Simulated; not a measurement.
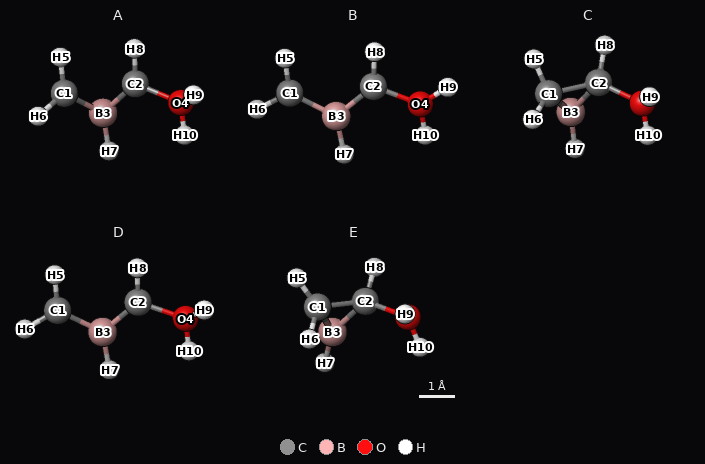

5 geometries from one relaxation of C2H6BO (charge +1), in shuffled order. Style: ball-and-stick. Shown at a tilt.



Computed with an electronic-structure code, RKS PBE0-D4/def2-TZVP. Settings: force threshold 0.005 eV/Å; at most 200 steps.

Q: Order the frames from highest to lowest energy.

A: B, D, A, C, E. They are steps 0, 26, 34, 38, 50, at +23.1 kcal/mol, +21.2 kcal/mol, +19.0 kcal/mol, +6.48 kcal/mol relative to the last. H6 moves most after the best rigid fit: 2.01 Å. By element the largest moves are H 2.01 Å, C 0.90 Å, B 0.78 Å, O 0.49 Å. Some distances before and after: C1–C2 2.465 → 1.479 Å, C2–O4 1.451 → 1.538 Å, C2–B3 1.476 → 1.518 Å, B3–H7 1.216 → 1.177 Å. New bonds form: C1–C2 (2.46 → 1.48 Å). Bond angles that change, for instance: C1–B3–C2 111.4° → 58.0°, C2–B3–H7 121.8° → 152.1°, B3–C1–H6 123.3° → 94.4°. Over 44 accepted moves (50 points after the start) the energy falls by 23.1 kcal/mol. Largest force component: 0.73 eV/Å at the start, 0.0027 eV/Å at the end. The line search rejected the trial steps at points 2, 14, 23, 27, 31, 43 of the run, counted from 0.

Cost: the PBE0-D4/def2-TZVP run behind this (10 atoms in its input) took 2.5 min (wall time) on 2 threads of Arm Neoverse V2. The command was `dft run in.yaml --threads 2 --pin off --events-out ev --progress --plain --max-ram 4352MiB`. The host was shared, so the time is rough. The program was a development build.
